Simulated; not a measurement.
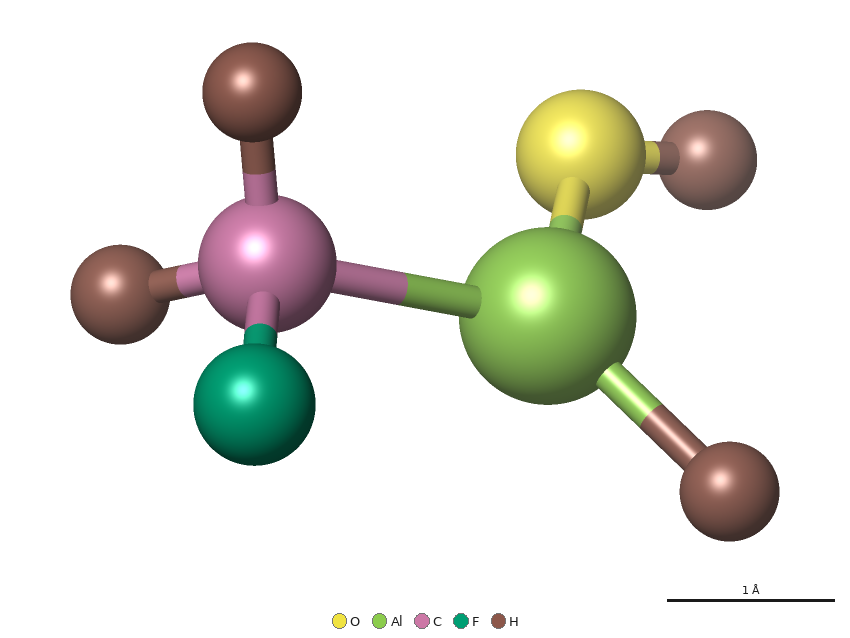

Starting geometry of the run.

Input:

```yaml
crystal:
  periodic: [false, false, false]
  atoms:
    - {symbol: O, position_ang: [-1.731664, 0.752689, -0.528710]}
    - {symbol: Al, position_ang: [-0.100534, 0.760010, -0.064032]}
    - {symbol: C, position_ang: [0.673450, -1.035666, 0.215790]}
    - {symbol: F, position_ang: [2.019069, -0.929251, 0.592214]}
    - {symbol: H, position_ang: [-2.246467, 1.538790, -0.701250]}
    - {symbol: H, position_ang: [0.700224, 2.111805, 0.119519]}
    - {symbol: H, position_ang: [0.627050, -1.656128, -0.687504]}
    - {symbol: H, position_ang: [0.150975, -1.599349, 0.998272]}
basis:
  gaussian: {orbitals: def2-SVP}
hamiltonian: {xc: {name: r2SCAN}, dispersion: d3bj}
md: {timestep: 1 fs, n_steps: 30, ensemble: nve, temperature: 1000, initial_velocities: maxwell_boltzmann, seed: 322}
```

It was started with:

```sh
dft run in.yaml --threads 2 --pin off --events-out ev --progress --plain --max-ram 4352MiB
```

Output (its end):

```
mean field -12453.07336800 eV, -457.6420052779 hartree, gradient 2.2e-5 eV, S^2 0.000000; 1 other end points of the search recorded, 0 dependent functions left out
the calculation of the forces begins
reference -12453.07337875 eV, -457.6420056727 hartree; 20, 20 occupied and 60, 60 virtual orbitals, 874 factors
md step    30: t =    30.00 fs  T =   479.1 K  F+E_penalty+E_count = -12453.10223567 eV  E_kin = 0.371590 eV  conserved = -12452.73064589 eV  (27 SCF iters, 3 dispersion substeps)
Total energy: -12453.10224642 eV, -457.6430665399 hartree
Atom 0 at    -1.837283     0.862399    -0.507476 Å, force     0.215004     0.256042    -0.241420 eV/Å
Atom 1 at    -0.153341     0.734394    -0.126371 Å, force     0.374150     0.867852     0.727528 eV/Å
Atom 2 at     0.825348    -1.020191     0.234301 Å, force    -3.535541    -1.891183    -1.729127 eV/Å
Atom 3 at     2.093210    -0.997372     0.645093 Å, force     1.343678     0.340903     0.631165 eV/Å
Atom 4 at    -2.367252     1.658404    -0.726300 Å, force     0.683503    -0.803373     0.290061 eV/Å
Atom 5 at     0.623354     2.151992     0.298480 Å, force    -0.364252    -0.731758    -0.385250 eV/Å
Atom 6 at     0.724148    -1.754521    -0.682425 Å, force     0.303853     1.189277     1.033351 eV/Å
Atom 7 at     0.134090    -1.616881     0.953703 Å, force     0.979607     0.772241    -0.326307 eV/Å
Dipole moment:    -0.364590     0.092245    -0.240152 e Å
```

The run converged.

Time and hardware: the run behind this (8 atoms in its input) took 68 s on 2 threads of Arm Neoverse V1. The host was shared with other jobs. The program was a development build.
